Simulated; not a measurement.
# The band structure of 2H-MoSe₂ 3 layers, 3R (AB)

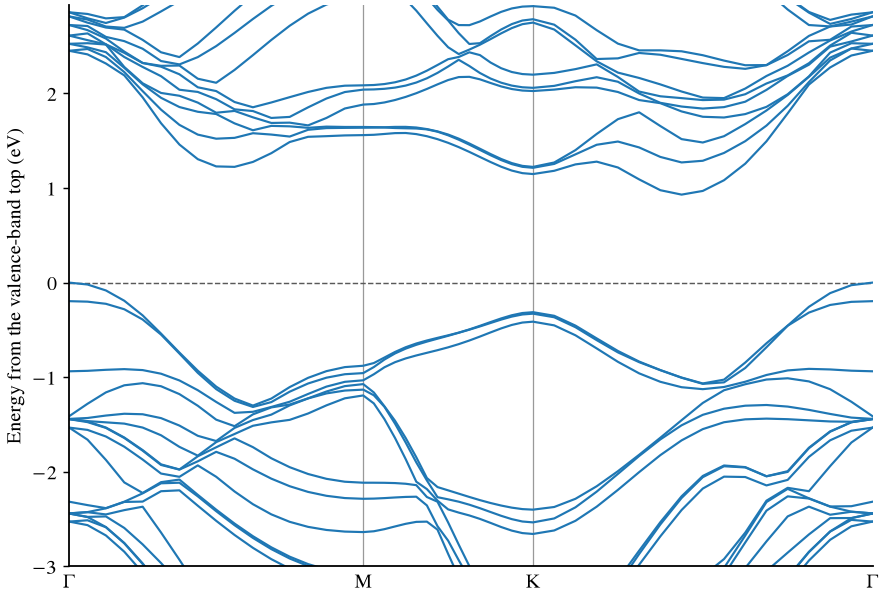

2H-MoSe₂ 3 layers, 3R (AB), a = 3.282 Å in the plane. The plot shows bands taken from a PBE calculation by the program (a plane-wave cutoff of 420 eV and 18 × 18 × 1 k-points). Zero is the top of the valence band.

On the lines shown, the highest filled state is at Γ, the lowest empty one between K and Γ (about 44 % of the way from K). That makes an indirect gap of 0.93 eV. Vertical transitions start at 1.46 eV, at K. Gaps from PBE tend to fall short of measured ones, often by a third or more. The run leaves out spin–orbit coupling, which splits some of these bands by up to a few tenths of an eV.

Measured cost: 68 s on 4 threads of Arm Neoverse V1, shared host (SCF, bands and DOS, PBE-D3(BJ), MoSe2, 9 atoms, k-mesh 18×18×1, cutoff 420 eV).
